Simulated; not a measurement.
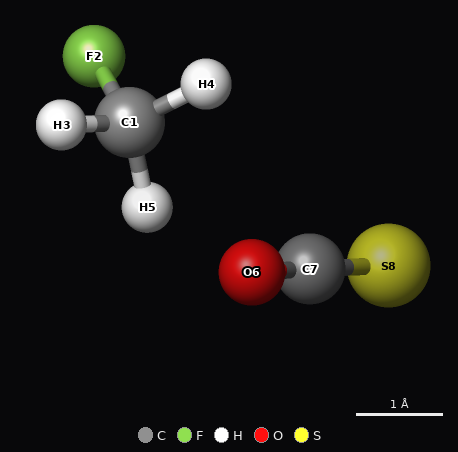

Starting structure of C$_{2}$H$_{3}$FOS (coarse preliminary run). A ball-and-stick model, seen from a free direction.

Computed with RKS PBE-D4/def2-SVP.

Input
```yaml
crystal:
  periodic: [false, false, false]
  atoms:
    - {symbol: C, position_ang: [-0.018900, -0.004900, -1.795800]}
    - {symbol: F, position_ang: [0.278200, 1.267200, -1.403500]}
    - {symbol: H, position_ang: [0.456800, -0.180100, -2.761500]}
    - {symbol: H, position_ang: [-1.103200, -0.087100, -1.876400]}
    - {symbol: H, position_ang: [0.367400, -0.688300, -1.040500]}
    - {symbol: O, position_ang: [0.371900, -0.441600, 1.777200]}
    - {symbol: C, position_ang: [0.046200, -0.129500, 2.840200]}
    - {symbol: S, position_ang: [-0.398400, 0.264200, 4.260200]}
basis:
  gaussian: {orbitals: def2-SVP}
hamiltonian: {xc: pbe, dispersion: d4}
relax: {f_tol: 0.03, max_steps: 250}
```

Launched with:
```bash
dft run in.yaml --threads 4 --pin off --events-out ev --progress --plain --max-ram 9574MiB
```

What does the optimiser find from here?

The largest move after the best rigid fit is that of S8, 1.44 Å. Largest moves by element: S 1.44 Å, F 1.17 Å, H 0.93 Å, O 0.77 Å, C 0.64 Å. Among the contacts that change: C7–S8 1.539 → 1.573 Å, C1–H3 1.091 → 1.112 Å, O6–C7 1.155 → 1.174 Å, C1–F2 1.364 → 1.383 Å. Over 17 geometry steps the energy falls by 0.203 eV. The largest force component goes from 2 to 0.018 eV/Å. The forces were under the threshold at step 12 (counted from 0), but the run went on from there.

Final geometry:

```xyz
8

C    -0.0585    0.0326   -1.4151
F    -0.2497    0.9543   -0.4024
H     0.7697    0.3652   -2.0787
H    -0.9876   -0.0656   -2.0185
H     0.1987   -0.9554   -0.9774
O     0.3555   -1.1844    1.5939
C     0.1329   -0.2134    2.2159
S    -0.1609    1.0666    3.0822
```

After the run, drawn alike:

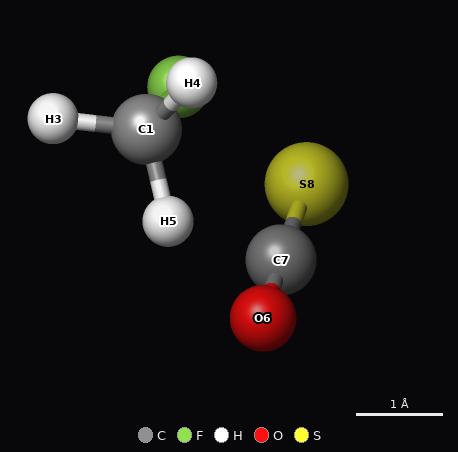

Limits of the set-up: the start holds two separate molecules, 2.8 Å apart at their closest, whose relative position is a soft coordinate.

Time and hardware: the run behind this (8 atoms in its input) took 13 s (wall time) on 4 threads of Arm Neoverse V2. The host was shared with other jobs. The program was a development build.
